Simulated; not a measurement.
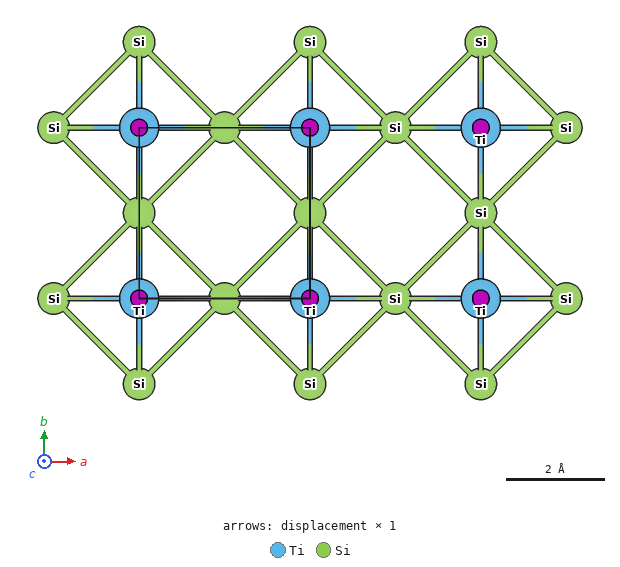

This is a relaxation of solid Ti2Si3 (a generated structure, set up in P4/mmm) (coarse preliminary run). The starting structure is drawn; purple arrows show the displacements (the part carried along by the change of the cell is left out), at their true length.

Style: ball-and-stick. Shown: the cell of the calculation, repeated 2 × 1 × 1 with one cell outlined, along the c axis.

Computed with DFT PBE, scalar-relativistic, plane waves, PAW. Settings: plane-wave cutoff 420 eV; k-point mesh 6 × 6 × 4; occupations gaussian; smearing width 0.1 eV; no spin polarisation; cell and atoms relaxed; force threshold 0.04 eV/Å; at most 70 steps.

Which element moves most?

Titanium: up to 1.00 Å, against 0.00 Å for silicon.

What did the optimiser do to the structure, and how much energy did it gain?

After 14 accepted moves (17 points after the start) the energy has fallen by 6562 meV per atom. Largest force component: 36 eV/Å at the start, 0.016 eV/Å at the end. The pressure goes from 139.36 to −0.02 GPa. The line search rejected the trial step at point 8 of the run, counted from 0. The SCF was repeated twice at an unchanged geometry on a basis and grid sized afresh for the cell, which shifted the energy by 69.1 meV per atom at most. The largest moves relative to the cell, 1.00 Å, are those of Ti atoms. Si stays in place. The drawn cell changes as follows: a = b 3.494 → 4.539 Å (+29.9 %), c 7.186 → 6.743 Å (−6.2 %); the volume changes by +58.4 %. Some distances before and after: Ti–Ti 4.204 → 1.950 Å, Ti–Ti 2.982 → 4.792 Å, Si–Ti 2.297 → 3.300 Å, Si–Ti 1.491 → 2.396 Å. New near contacts form, among them: Ti–Ti (4.20 → 1.95 Å). Bond angles that change, for instance: Ti–Si–Ti 81.0° → 93.1°, Si–Ti–Si 99.0° → 86.9°, Ti–Si–Ti 99.0° → 86.9°. The space group stays P4/mmm (No. 123). Cost: 3.5 min on 1 thread of Intel(R) Xeon(R) Processor @ 2.50GHz (Skylake/Cascade Lake), on a shared host, peak memory 0.46 GiB.
